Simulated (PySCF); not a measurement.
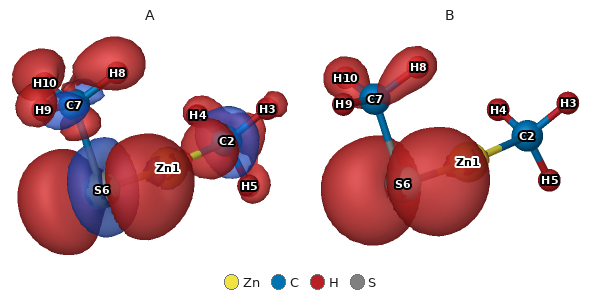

Figure. ZnMe(SMe) (C$_{2}$H$_{6}$SZn). The Fukui function f⁻ from two separate SCF calculations and the density of the HOMO, at ±0.02 e/Å³ (red positive, blue negative).

Computed with PySCF, BP86/def2-SVPD, geometry: GFN2-xTB. No frequency check shows the geometry to be a minimum. GFN2-xTB bond lengths at metals and heavier atoms can be off by up to 0.1 Å and shapes distorted, which carries into these values.

Which panel is which, and how good is the frozen-orbital picture?

A is f⁻ (it has negative regions), B the HOMO density. The HOMO lies on S6 (80 %), Zn1 (8 %) and C7 (6 %); f⁻ (Hirshfeld-condensed) is largest on S6 (0.48); the vertical ionisation energy is 8.57 eV (the stability of the cation's solution wasn't checked). Relaxation shifts 32 % of the electron between atoms. The orbital energy is −5.36 eV.

Time and hardware: the PySCF run behind this (10 atoms in its input) took 3 min on one thread of Arm Neoverse V1. The host was shared, so the time is rough.
